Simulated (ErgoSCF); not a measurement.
# HCN (hydrogen cyanide): levels of theory compared

Wanted: a comparison of 6 runs (HF/3-21G, HF/def2-SVP, PBE0/6-31G, B3LYP/6-31G*, PBE0/def2-SVP, BLYP/6-311+G**) of HCN (hydrogen cyanide). 

Program for the calculation: ErgoSCF 3.8.

2 further runs of the same task are left out: 1 that didn't finish, 1 set aside as unsound or not needed.

## Step 1: The system as given

HCN has 3 atoms, charge 0, and is taken as a singlet. As SMILES, `C#N`. The coordinates come from a PBE0-D4/def2-TZVP relaxation.

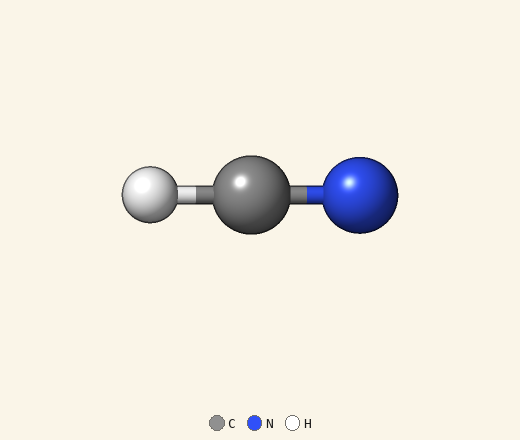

Viewed from a chosen angle; carbon grey, nitrogen blue, hydrogen white.

## Step 2: The energy at HF/3-21G (run 1)

Input file input.ego:

```
set_nthreads("env")
molecule_inline
C   -0.01058247  -0.04610932  -0.01058247
N    0.47621098   2.00499942   0.48225811
H   -0.46562852  -1.95889010  -0.47148667
EOF
scf.max_number_of_iterations = 120
scf.use_diagonalization = 1
tmpdir = "."
basis = "3-21G"
scf.output_mulliken_pop = 1
run "HF"
```

The basis set 3-21G is read from a file made from the Basis Set Exchange's data (not shown).

On the command line:

```sh
$ ergo input.ego
```

Output:

```text
[...]
INSC SCF_general constructor, number of basis functions: 20
[...]
INSC Energy   1 =        -54.42269427823
[...]
INDE E_LUMO =          0.21072512324
[...]
INSC Energy  15 =        -92.35363223561  ( diff     -0.000000000004121 )
[...]
RESC CONVERGED after  15 iterations.
RESC FINAL ENERGY:        -92.35363223561
[...]
INSC SCF: dipole_moment_x [atomic units] =      -0.27195967
INSC SCF: dipole_moment_y [atomic units] =      -1.14447062
INSC SCF: dipole_moment_z [atomic units] =      -0.27540264
[...]
```

It took 0.56 s on 1 thread of Arm Neoverse V2, shared host; peak memory 0.26 GiB.

## Step 3: A single-point energy at HF/def2-SVP (run 2)

Input file job.ego:

```
set_nthreads(1)
molecule_inline
C  -0.01058247 -0.04610932 -0.01058247
N  0.47621098 2.00499942 0.48225811
H  -0.46562852 -1.95889010 -0.47148667
EOF
scf.max_number_of_iterations = 120
tmpdir = "."
basis = "def2-SVP"
scf.output_mulliken_pop = 1
scf.use_diagonalization = 1
run "HF"
```

The basis set def2-SVP is read from a file made from the Basis Set Exchange's data (not shown).

On the command line:

```sh
$ ergo < job.ego
```

Output:

```text
[...]
INSC SCF_general constructor, number of basis functions: 33
[...]
INSC Energy   1 =        -34.30291259735
[...]
INDE E_LUMO =          0.17559938190
[...]
INSC Energy  16 =        -92.80080922773  ( diff     -0.000000000001080 )
[...]
RESC CONVERGED after  16 iterations.
RESC FINAL ENERGY:        -92.80080922773
[...]
INSC SCF: dipole_moment_x [atomic units] =      -0.28270904
INSC SCF: dipole_moment_y [atomic units] =      -1.18998011
INSC SCF: dipole_moment_z [atomic units] =      -0.28627577
[...]
```

Run time: 2 s. Hardware: 1 thread of Arm Neoverse V2, shared host; peak memory 0.26 GiB.

Runs 3 to 5 aren't shown in full; the table further down has their settings and results.

## Step 4: The energy at BLYP/6-311+G(d,p) (run 6)

Input file input.ego:

```
# CHN, BLYP
set_nthreads(1)
molecule_inline
C  -0.01058247 -0.04610932 -0.01058247
N  0.47621098 2.00499942 0.48225811
H  -0.46562852 -1.95889010 -0.47148667
EOF
basis = "6-311+G**"
XC.sparse_mode = 0
XC.radint = 1e-11
scf.use_diagonalization = 1
scf.max_number_of_iterations = 120
scf.output_mulliken_pop = 1
tmpdir = "."
XC.angint = 41
run "BLYP"
```

The basis set 6-311+G** is read from a file made from the Basis Set Exchange's data (not shown).

On the command line:

```sh
$ ergo < input.ego
```

Output:

```text
[...]
INDF Weighted mixed functional:
[...]
INSC Energy   1 =        -41.00633009344
[...]
INDE E_LUMO =         -0.03373295589
[...]
INSC Energy  33 =        -93.43376570780  ( diff     -0.000000000000426 )
[...]
RESC CONVERGED after  33 iterations.
RESC FINAL ENERGY:        -93.43376570780
[...]
INSC SCF: dipole_moment_x [atomic units] =      -0.26415207
INSC SCF: dipole_moment_y [atomic units] =      -1.11178122
INSC SCF: dipole_moment_z [atomic units] =      -0.26748869
[...]
```

Run time: 5.7 s. Hardware: 1 thread of Arm Neoverse V2, shared host; peak memory 0.26 GiB.

## Step 5: The series

```
run                               level  integration grid  radint  energy (Eh)  dipole moment (D)  wall time
  1                            HF/3-21G                 –       –   -92.353632               3.07     0.56 s
  2                         HF/def2-SVP                 –       –   -92.800809               3.19        2 s
  3                          PBE0/6-31G             Turbo   1e-11   -93.275154               2.97      1.9 s
  4  B3LYP/6-31G* (spherical functions)             Turbo   1e-11   -93.419576               2.90      3.3 s
  5                       PBE0/def2-SVP             Turbo   1e-11   -93.236579               2.89      5.7 s
  6                      BLYP/6-311+G**             Turbo   1e-11   -93.433766               2.98      5.7 s
```

## Step 6: Results

| quantity | value |
| --- | --- |
| run 6: total energy | -93.43377 Eh |
| run 6: dipole moment | 2.98 D |

The dipole moment (its size) runs from 2.89 D (PBE0/def2-SVP) to 3.19 D (HF/def2-SVP). Totals of different functionals can't be ranked against each other. All runs together took 19 s, the longest 5.7 s.
